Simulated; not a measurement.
# Angle-resolved view of PtSe2 on SnS2, part 3 of 4

Aim: the bands of PtSe2 on SnS2, sorted by sheet, and how their edges line up.

DFT, PBEsol, plane-wave PAW, default files, scalar-relativistic (the session's first sound run).

So far, work function, upper face (eV): step 2 (relaxing the atoms) 5.43.

## 3. Effective bands (continued)

Share of each shell in the spectrum's area (%), by photon energy:

| shell | 21.2 eV | 100 eV | 1486.7 eV | 2150 eV | 5950 eV |
| --- | --- | --- | --- | --- | --- |
| Se 4s | 0.0 | 9.5 | 7.0 | 8.1 | 14.5 |
| Se 4p | 34.7 | 8.0 | 9.8 | 9.5 | 8.8 |
| Pt 5d | 54.7 | 48.0 | 31.7 | 35.7 | 40.9 |
| S 3s | 0.0 | 4.2 | 4.3 | 4.5 | 6.0 |
| S 3p | 9.5 | 11.1 | 2.6 | 2.0 | 1.0 |
| Sn 5s | 0.0 | 0.4 | 0.9 | 1.2 | 2.7 |
| Sn 5p | 0.9 | 0.2 | 0.9 | 1.0 | 1.7 |
| Sn 4d | 0.0 | 18.3 | 42.3 | 37.4 | 23.1 |

Cross sections used, in Mb an electron:

| shell | 21.2 eV | 100 eV | 1486.7 eV | 2150 eV | 5950 eV |
| --- | --- | --- | --- | --- | --- |
| Se 4s | - | 0.065 | 0.0011 | 5.4e-4 | 6.6e-5 |
| Se 4p | 2.0 | 0.027 | 6.9e-4 | 2.9e-4 | 1.9e-5 |
| Pt 5d | 3.6 | 0.15 | 0.0022 | 0.0011 | 8.3e-5 |
| S 3s | - | 0.12 | 9.8e-4 | 4.3e-4 | 3.4e-5 |
| S 3p | 1.1 | 0.13 | 2.5e-4 | 8.0e-5 | 2.5e-6 |
| Sn 5s | 0.0091 | 0.032 | 6.1e-4 | 3.2e-4 | 4.4e-5 |
| Sn 5p | 0.64 | 0.012 | 3.7e-4 | 1.8e-4 | 1.7e-5 |
| Sn 4d | - | 0.20 | 0.0037 | 0.0013 | 5.0e-5 |

Regions along c: top from 11.5 to 22.1 Å, bottom from 0.6 to 11.5 Å.

States with weight above 0.08 nearest the zero at K of the zone, within the window kept, -5.9 to 1.9 eV (levels that the program groups as degenerate share a row):

| E (eV) | weight, total | weight, top | weight, bottom |
| --- | --- | --- | --- |
| -3.72 | 1.00 | 0.78 | 0.22 |
| -2.96 | 1.00 | 0.99 | 0.01 |
| -2.79 | 1.00 | 0.82 | 0.17 |
| -2.24 | 1.00 | 0.16 | 0.84 |
| -1.91 | 1.00 | 0.16 | 0.84 |
| -1.36 | 1.00 | 0.93 | 0.07 |
| -1.25 | 1.00 | 0.94 | 0.07 |
| 1.06 | 1.00 | 0.47 | 0.53 |
| 1.74 | 1.00 | 0.92 | 0.08 |
| 1.84 | 1.00 | 0.54 | 0.46 |

States with weight above 0.08 nearest the zero at Γ of the zone, within the window kept, -5.9 to 1.9 eV (levels that the program groups as degenerate share a row):

| E (eV) | weight, total | weight, top | weight, bottom |
| --- | --- | --- | --- |
| -5.65 | 2.00 | 2.00 | 0.00 |
| -5.40 | 1.00 | 0.76 | 0.24 |
| -3.28 | 2.00 | 2.00 | 0.00 |
| -2.44 | 1.00 | 0.27 | 0.73 |
| -2.06 | 2.00 | 0.02 | 1.98 |
| -1.66 | 2.00 | 0.02 | 1.98 |
| -1.47 | 1.00 | 0.95 | 0.05 |
| -0.59 | 1.00 | 0.61 | 0.39 |
| -0.36 | 2.00 | 1.97 | 0.03 |
| 1.24 | 1.00 | 0.16 | 0.84 |

States with weight above 0.08 nearest the zero at M of the zone, within the window kept, -5.9 to 1.9 eV (levels that the program groups as degenerate share a row):

| E (eV) | weight, total | weight, top | weight, bottom |
| --- | --- | --- | --- |
| -3.81 | 1.00 | 0.02 | 0.98 |
| -3.32 | 1.00 | 0.20 | 0.80 |
| -2.73 | 1.00 | 0.88 | 0.12 |
| -2.72 | 1.00 | 1.00 | 0.00 |
| -2.47 | 1.00 | 0.73 | 0.27 |
| -2.34 | 1.00 | 0.88 | 0.12 |
| -2.21 | 1.00 | 0.79 | 0.21 |
| -1.71 | 1.00 | 0.12 | 0.88 |
| -1.25 | 1.00 | 0.55 | 0.45 |
| 0.05 | 1.00 | 0.05 | 0.95 |

The largest force component on a free atom is 0.092 eV/Å. The relaxation held a dispersion term that this run leaves out, so the two needn't agree; the term doesn't enter the levels.

## 4. Unfolding onto the lower sheet

The two sheets share one cell, so nothing needs unfolding; each state is weighed by the sheet it lies on.

File input.yaml:

```yaml
crystal:
  lattice:
    - [3.69992344, 0.0, 0.0]
    - [-1.84996172, 3.2042276911, 0.0]
    - [0.0, 0.0, 22.6030643076]
  atoms:
    - { symbol: Se, position: [0.6666666667, 0.3333333333, 0.6770458828] }
    - { symbol: Pt, position: [0.0, 0.0, 0.6194798981] }
    - { symbol: Se, position: [0.3333333333, 0.6666666667, 0.5632493893] }
    - { symbol: S, position: [0.6666666667, 0.3333333333, 0.4530669005] }
    - { symbol: Sn, position: [0.3333333333, 0.6666666667, 0.388506935] }
    - { symbol: S, position: [0.0, 0.0, 0.3246107683] }
kpoints:
  mp_grid: { grid: [12, 12, 1] }
scf:
  occupations: { method: fermi_dirac, width: 0.02 }
  n_extra_bands: 9
hamiltonian:
  xc: pbesol
  pseudopotentials: { kind: paw }
output:
  forces: true
  write_potential: true
  volumetric_format: []
  eigenstates:
    kpoints:
      - [0.33333333, 0.33333333, 0.0]
      - [0.31666667, 0.31666667, 0.0]
      - [0.3, 0.3, 0.0]
      - [0.28333333, 0.28333333, 0.0]
      - [0.26666667, 0.26666667, 0.0]
      - [0.25, 0.25, 0.0]
      # [... 40 more points ...]
      - [0.36666667, 0.26666667, 0.0]
      - [0.35, 0.3, 0.0]
    e_range: [-6.0, 4.0]
    unfold:
      supercell_matrix: [[1, 0, 0], [0, 1, 0], [0, 0, 1]]
      layers: { axis: 3, edges: [0.024918, 0.508157, 0.976738] }
efield:
  axis: 3
  dipole_correction: true
```

Run with:

```console
$ dft run input.yaml --threads 4 --pin off --max-ram 12288MiB --backend cpu --events-out ev --progress --plain --runs-dir out
```

Numbers of over 12 decimals in the logs are rounded to 6 here.

Log:

```text
[...]
Crystal: 6 atoms, lattice volume = 267.968 Å³
Basis set: ecut = 420 eV, 5235 PW (Γ), exchange–correlation on 50×50×320 points (8 copies of the dense FFT grid, shifted against one another)
Bands: 47, of which v1, the nominal top of the filled ones, is band 38 counted from 1 (37 counted from 0)
Symmetry: 6 space group operations
[...]
k-points: 19 of 144 (time reversal used)
[...]
SCF iter   1: F=—  HF=-30954.165757 eV  |F-HF|=—  |Δ(HF+E_count)|=         —  Δρ=3.69e-3  dr2=1.50e-1  ethr=1.77e-3  p=0.027 e·Å  D=1.86e-2 V/Å  ΔV_dip=-0.42 eV  dr2_dipole=4.13e-2  V_vac-E_F(+/−)=5.11/5.53 eV  ⟨swp⟩=9.7  Hψ=4133  notcnv=0
[...]
SCF iter  10: F=-30954.128679 eV  HF=-30954.128679 eV  |F-HF|=2.31e-9  |Δ(HF+E_count)|=   1.18e-8  Δρ=1.14e-6  dr2=1.17e-8  ethr=1.32e-10  p=-0.004 e·Å  D=-2.52e-3 V/Å  ΔV_dip=0.06 eV  dr2_dipole=4.49e-9  V_vac-E_F(+/−)=5.43/5.37 eV  ⟨swp⟩=19.0  Hψ=6660  notcnv=0
SCF 1 converged in 10 iterations: F = -30954.128679 eV  dr2 = 1.17e-8
[...]
SCF converged after 10 iterations
Free energy (F): -30954.128679 eV
[...]
Internal energy: -30954.127122 eV  (E = F + TS)
E sigma→0 (E₀):  -30954.127901 eV
Entropy (-TS):   -0.001557 eV (-0.259 meV/atom)
Fermi energy:    1.979081 eV
Dipole field:    D = -0.002444 V/Å  (p = -0.003619 e·Å, saw-weighted, corrected)
Work function:   Φ+ = 5.4262 eV   Φ− = 5.3710 eV
[...]
--- Forces (eV/Å), atoms counted from 1 ---
  atom   1  Se    -0.00000000    -0.00000000     0.09181858
  atom   2  Pt     0.00000000     0.00000000     0.06216588
  atom   3  Se    -0.00000000     0.00000000     0.04264641
  atom   4  S      0.00000000    -0.00000000    -0.04033261
  atom   5  Sn     0.00000000     0.00000000    -0.08859805
  atom   6  S      0.00000000     0.00000000    -0.06767898
  max |Σ_I F_I| component: 2.12e-5 eV/Å
--- Band table (eV; the first three rows and the last of 19) ---
  k-point 0: bands = [... 34 lower, 0.4759, 1.3535, 1.5827, 1.5827, 3.1793, 4.0826, 4.6851, 4.6851, ... 5 higher]
  k-point 1: bands = [... 34 lower, 0.3550, 1.4003, 1.5898, 1.7426, 3.3392, 4.1872, 4.4824, 4.5623, ... 5 higher]
  k-point 2: bands = [... 34 lower, 0.3813, 1.4027, 1.5224, 1.9187, 3.1217, 3.6176, 4.3429, 5.0865, ... 5 higher]
  k-point 18: bands = [... 34 lower, -0.3004, 0.0316, 0.5820, 0.6919, 3.0057, 3.6832, 3.7784, 6.4464, ... 5 higher]
```

Wall time 22 s (4 threads of Arm Neoverse V2, shared host); peak memory 0.64 GiB; 88 s of CPU time.

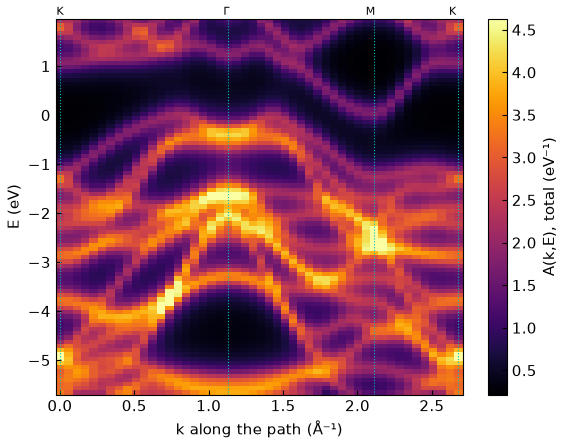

A(k,E), total over k along the path and E. Zero: top of the filled bands on the mesh.

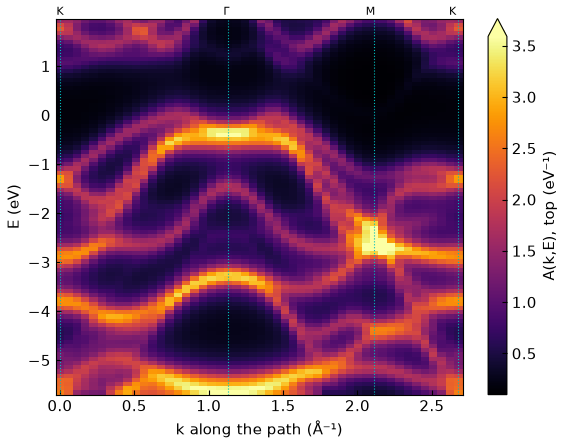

A(k,E), top over k along the path and E. Zero: top of the filled bands on the mesh.

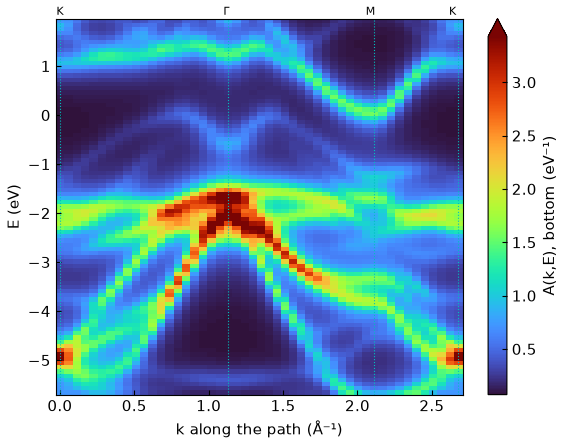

A(k,E), bottom over k along the path and E. Zero: top of the filled bands on the mesh.

Peaks of A(k,E) at the labelled points: for each region the eleven nearest the zero at most, each over 6 % of that point's highest, and the highest may be left out; weight and spread sum the levels within three half widths or 0.3 eV, so near peaks share levels. Peaks of the spectral function, the first 40 of 59 rows:

| point | weight on | E (eV) | A (1/eV) | weight near the peak | rms spread of levels (eV) |
| --- | --- | --- | --- | --- | --- |
| K | total | -5.4 | 3.244 | 6 | 0.391 |
| K | total | -4.94 | 4.729 | 4 | 0.215 |
| K | total | -3.78 | 3.275 | 2 | 0.068 |
| K | total | -2.86 | 3.181 | 2 | 0.085 |
| K | total | -2.22 | 2.58 | 3 | 0.361 |
| K | total | -1.92 | 2.567 | 3 | 0.364 |
| K | total | -1.3 | 3.305 | 2 | 0.055 |
| K | total | 1.08 | 1.878 | 1 | 0 |
| K | total | 1.78 | 3.161 | 2 | 0.048 |
| K | top | -5.44 | 2.431 | 2.981 | 0.283 |
| K | top | -4.94 | 1.243 | 1.487 | 0.24 |
| K | top | -3.8 | 2.79 | 1.781 | 0.067 |
| K | top | -2.9 | 2.706 | 1.82 | 0.085 |
| K | top | -1.3 | 2.884 | 1.863 | 0.055 |
| K | top | 1.08 | 0.964 | 0.472 | 0 |
| K | top | 1.78 | 2.285 | 1.457 | 0.046 |
| K | bottom | -4.94 | 3.486 | 2.513 | 0.094 |
| K | bottom | -3.72 | 0.517 | 0.219 | 0.014 |
| K | bottom | -2.22 | 1.788 | 1.853 | 0.261 |
| K | bottom | -1.94 | 1.775 | 1.749 | 0.216 |
| K | bottom | 1.06 | 0.915 | 0.528 | 0 |
| K | bottom | 1.82 | 0.909 | 0.543 | 0.034 |
| Γ | total | -5.62 | 3.879 | 3 | 0.12 |
| Γ | total | -3.28 | 3.49 | 2 | 0 |
| Γ | total | -2.04 | 4.524 | 6 | 0.328 |
| Γ | total | -1.64 | 4.941 | 5 | 0.239 |
| Γ | total | -0.38 | 4.177 | 3 | 0.108 |
| Γ | total | 1.24 | 1.859 | 1 | 0 |
| Γ | top | -5.64 | 3.695 | 2.76 | 0.114 |
| Γ | top | -3.28 | 3.281 | 1.999 | 0 |
| Γ | top | -2.44 | 0.739 | 0.296 | 0.101 |
| Γ | top | -1.46 | 1.753 | 0.991 | 0.092 |
| Γ | top | -0.38 | 3.656 | 2.581 | 0.098 |
| Γ | top | 1.24 | 0.393 | 0.161 | 0 |
| Γ | bottom | -5.4 | 0.41 | 0.24 | 0.021 |
| Γ | bottom | -2.04 | 4.07 | 4.736 | 0.281 |
| Γ | bottom | -1.68 | 3.958 | 4.009 | 0.203 |
| Γ | bottom | -0.6 | 0.847 | 0.419 | 0.063 |
| Γ | bottom | 1.24 | 1.466 | 0.839 | 0 |
| M | total | -4.4 | 3.206 | 3 | 0.291 |

From the Fermi level. The planar mean, electrostatic potential by z:

| z (Å) | planar mean, electrostatic potential (eV) |
| --- | --- |
| 0 | 5.40 |
| 2 | 5.37 |
| 4 | 5.37 |
| 6 | 4.75 |
| 8 | -5.95 |
| 10 | -6.13 |
| 12 | 0.0818 |
| 14 | -13.0 |
| 16 | -0.0519 |
| 18 | 5.41 |
| 20 | 5.43 |
| 22 | 5.41 |

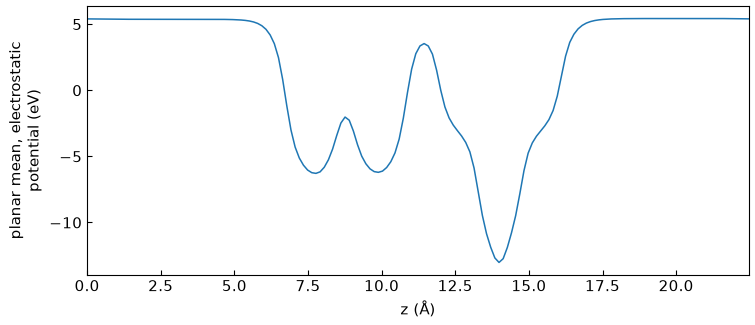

Planar mean, electrostatic potential against z.

Regions along c: top from 11.5 to 22.1 Å, bottom from 0.6 to 11.5 Å.

States with weight above 0.08 nearest the zero at K of the zone, within the window kept, -5.9 to 1.9 eV (levels that the program groups as degenerate share a row):

(Unchanged from step 3.)

States with weight above 0.08 nearest the zero at Γ of the zone, within the window kept, -5.9 to 1.9 eV (levels that the program groups as degenerate share a row):

(Unchanged from step 3.)

States with weight above 0.08 nearest the zero at M of the zone, within the window kept, -5.9 to 1.9 eV (levels that the program groups as degenerate share a row):

(Unchanged from step 3.)

The largest force component on a free atom is 0.092 eV/Å. The relaxation held a dispersion term that this run leaves out, so the two needn't agree; the term doesn't enter the levels.

## 5. With spin–orbit coupling

This step: DFT, PBEsol, plane-wave PAW, default files, with spin-orbit coupling.

Spin–orbit coupling splits and shifts levels of heavy atoms, so the bands are solved again with spinors.

input.yaml, the sections that differ from step 4:

```yaml
kpoints:
  mp_grid: { grid: [12, 12, 1] }
  band_path:
    path:
      - [0.3333333333333, 0.3333333333333, 0.0]
      - [0.0, 0.0, 0.0]
      - [0.5, 0.0, 0.0]
      - [0.3333333333333, 0.3333333333333, 0.0]
    npoints: 20
scf:
  occupations: { method: fermi_dirac, width: 0.02 }
  n_extra_bands: 18
hamiltonian:
  xc: pbesol
  pseudopotentials: { kind: paw_fr }
output:
  forces: true
  write_potential: true
  volumetric_format: []
  fatbands: true
magnetization:
  noncollinear: true
  spin_orbit: true
# crystal, efield: as in step 4
```

Log:

```text
[...]
non-collinear run that drives no moment, with spin-orbit: no starting moment large enough to seed its density (crystal.atoms[].spin), no starting occupations that ask for one, no magnetisation constraint and no magnetic field, so the semilocal B_xc is pinned to zero
Crystal: 6 atoms, lattice volume = 267.968 Å³
Basis set: ecut = 420 eV, 5235 PW (Γ), exchange–correlation on 50×50×320 points (8 copies of the dense FFT grid, shifted against one another)
Bands: 94, of which v1, the nominal top of the filled ones, is band 76 counted from 1 (75 counted from 0)
Symmetry: 6 space group operations + 6 with time reversal
[...]
k-points: 19 of 144 (time reversal used)
Projection manifold: j_resolved (fully-relativistic pseudo-atomic orbitals)
[...]
SCF iter   1: F=—  HF=-30991.842079 eV  |F-HF|=—  |Δ(HF+E_count)|=         —  Δρ=4.53e-2  dr2=6.69e0  dr2_m=0.00e0 (ungated)  ethr=3.10e-3  |M|=0.00e0 ∫|m|=0.00e0 μB  |m|>n=0.0e0 m-floor=0.0e0 τ_xc=0.0e0  β_m=1.00  p=-0.000 e·Å  D=-4.05e-7 V/Å  ΔV_dip=0.00 eV  dr2_dipole=1.04e-1  V_vac-E_F(+/−)=5.44/5.44 eV  ⟨swp⟩=8.5  Hψ=8755  notcnv=0  defer=94
[...]
spin=Noncollinear: LDOS preconditioning applied to the charge; magnetization (m_x, m_y, m_z) channels mix plain (no charge-response kernel on spin).
SCF iter   2: F=—  HF=-30990.815649 eV  |F-HF|=—  |Δ(HF+E_count)|=    1.03e0  Δρ=2.48e-2  dr2=1.58e0  dr2_m=0.00e0 (ungated)  ethr=3.10e-3  |M|=0.00e0 ∫|m|=0.00e0 μB  |m|>n=0.0e0 m-floor=0.0e0 τ_xc=0.0e0  β_m=0.86  p=-0.065 e·Å  D=-4.38e-2 V/Å  ΔV_dip=0.99 eV  dr2_dipole=3.16e-1  V_vac-E_F(+/−)=5.91/4.92 eV  ⟨swp⟩=3.0  Hψ=3769  notcnv=0  defer=212
[...]
SCF iter  10: F=-30990.480666 eV  HF=-30990.480666 eV  |F-HF|=7.81e-8  |Δ(HF+E_count)|=   7.30e-8  Δρ=2.44e-6  dr2=6.97e-8  dr2_m=0.00e0 (ungated)  ethr=1.32e-10  |M|=0.00e0 ∫|m|=0.00e0 μB  |m|>n=0.0e0 m-floor=0.0e0 τ_xc=0.0e0  p=0.001 e·Å  D=4.48e-4 V/Å  ΔV_dip=-0.01 eV  dr2_dipole=2.06e-8  V_vac-E_F(+/−)=5.34/5.35 eV  ⟨swp⟩=21.9  Hψ=15346  notcnv=0
SCF 1 converged in 10 iterations: F = -30990.480666 eV  dr2 = 6.97e-8
[...]
WARN: The input density's exchange-correlation potential varies sharply where the density is thin. Do not read a vacuum level from v_tot or v_xc, or from such a field of the output density. On a cell that repeats whose density bears no net charge and no dipole along the vacuum's axis use v_es (v_loc + v_h of the components); under efield.dipole_correction with no amplitude use v_es + v_field, which holds any external [...]
SCF converged after 10 iterations
Magnetization: |M| = 0.0000 μB,  M = (+0.0000, +0.0000, +0.0000) μB
Absolute magnetization: 0.0000 μB (∫|m|)
  site 0: m = (+0.0000, +0.0000, +0.0000) μB, |m| = 0.0000 μB  (R = 1.03 Å)
  site 1: m = (+0.0000, +0.0000, +0.0000) μB, |m| = 0.0000 μB  (R = 1.03 Å)
  site 2: m = (+0.0000, +0.0000, +0.0000) μB, |m| = 0.0000 μB  (R = 1.03 Å)
  site 3: m = (+0.0000, +0.0000, +0.0000) μB, |m| = 0.0000 μB  (R = 1.07 Å)
  site 4: m = (+0.0000, +0.0000, +0.0000) μB, |m| = 0.0000 μB  (R = 1.06 Å)
  site 5: m = (+0.0000, +0.0000, +0.0000) μB, |m| = 0.0000 μB  (R = 1.06 Å)
Free energy (F): -30990.480666 eV
[...]
Internal energy: -30990.478800 eV  (E = F + TS)
E sigma→0 (E₀):  -30990.479733 eV
Entropy (-TS):   -0.001866 eV (-0.311 meV/atom)
Fermi energy:    2.037319 eV
Dipole field:    D = 0.000281 V/Å  (p = 0.000416 e·Å, saw-weighted, corrected)
Work function:   Φ+ = 5.3431 eV   Φ− = 5.3494 eV
[...]
--- Forces (eV/Å), atoms counted from 1 ---
  atom   1  Se     0.00000000    -0.00000000     0.10868574
  atom   2  Pt     0.00000000     0.00000000     0.06203339
  atom   3  Se     0.00000000     0.00000000     0.02474458
  atom   4  S      0.00000000    -0.00000000    -0.02987071
  atom   5  Sn     0.00000000     0.00000000    -0.10667050
  atom   6  S      0.00000000     0.00000000    -0.05889680
  max |Σ_I F_I| component: 2.57e-5 eV/Å
--- Band table (eV; the first three rows and the last of 19) ---
  k-point 0: bands = [... 72 lower, 1.5064, 1.5064, 1.7640, 1.7640, 3.2117, 3.2117, 4.0820, 4.0820, ... 14 higher]
  k-point 1: bands = [... 72 lower, 1.5104, 1.6674, 1.8231, 1.8309, 3.3603, 3.3809, 4.1519, 4.1564, ... 14 higher]
  k-point 2: bands = [... 72 lower, 1.5092, 1.6287, 1.9294, 1.9957, 3.1358, 3.1362, 3.6132, 3.6287, ... 14 higher]
  k-point 18: bands = [... 72 lower, 0.4993, 0.6064, 0.6846, 0.7654, 3.0000, 3.0510, 3.6690, 3.6759, ... 14 higher]
```

Elapsed: 3.6 min, on 4 threads; peak memory 2.3 GiB; 14 min of CPU time.

This step gave:

- free energy: -30990.4807 eV
- energy at zero smearing: -30990.4797 eV
- smearing term TS: 0.001866 eV
- Fermi energy: 2.037 eV
- work function, upper face: 5.341 eV
- work function, lower face: 5.351 eV

The electronic bands at the labelled points (eV, zero at the Fermi level; # counts the bands kept):

| point | #19 | #20 | #21 | #22 | #23 | #24 | #25 | #26 |
| --- | --- | --- | --- | --- | --- | --- | --- | --- |
| K | -1.54 | -1.43 | -1.35 | -1.27 | 0.96 | 1.01 | 1.63 | 1.64 |
| Γ | -0.53 | -0.53 | -0.27 | -0.27 | 1.17 | 1.17 | 2.04 | 2.04 |
| M | -1.78 | -1.78 | -1.32 | -1.32 | -0.01 | -0.01 | 2.07 | 2.07 |
| K | -1.54 | -1.43 | -1.35 | -1.27 | 0.96 | 1.01 | 1.63 | 1.64 |

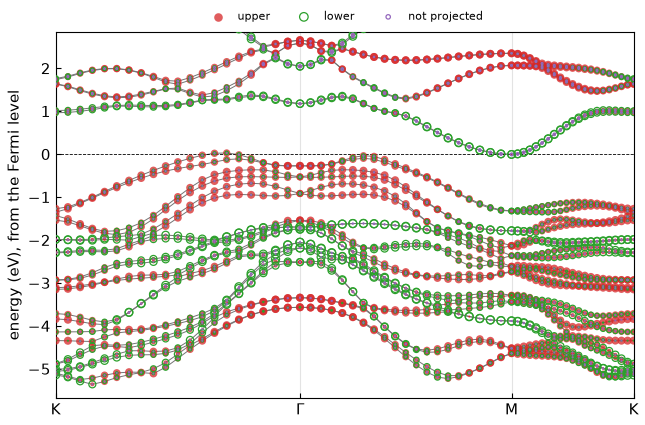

Electronic bands along the path; dots are coloured as in the legend, and their area grows with the weight.

Side by side:

| quantity | this run | base run | difference |
| --- | --- | --- | --- |
| work function, upper face (eV) | 5.341 | 5.4272 | -0.0862 |
| work function, lower face (eV) | 5.3511 | 5.3702 | -0.0191 |

The two runs differ clearly in the work function, upper face: 5.34 eV against 5.43 eV.

(Continued in part 4 of 4.)

[Logs are printed without paths, hosts, clocks, repeated set-up lines and the standing remarks that a program may print on its own settings, such as how far it seeks lower states.]

[Hosts, paths, dates, database ids (printed as entryN), source tags and the programs' standing remarks are cut or masked in the printed files.]

[Maps of the electrostatic potential energy from the program leave out the sawtooth potential of an applied field or a dipole correction, so their vacuum need not be flat; work functions include it.]
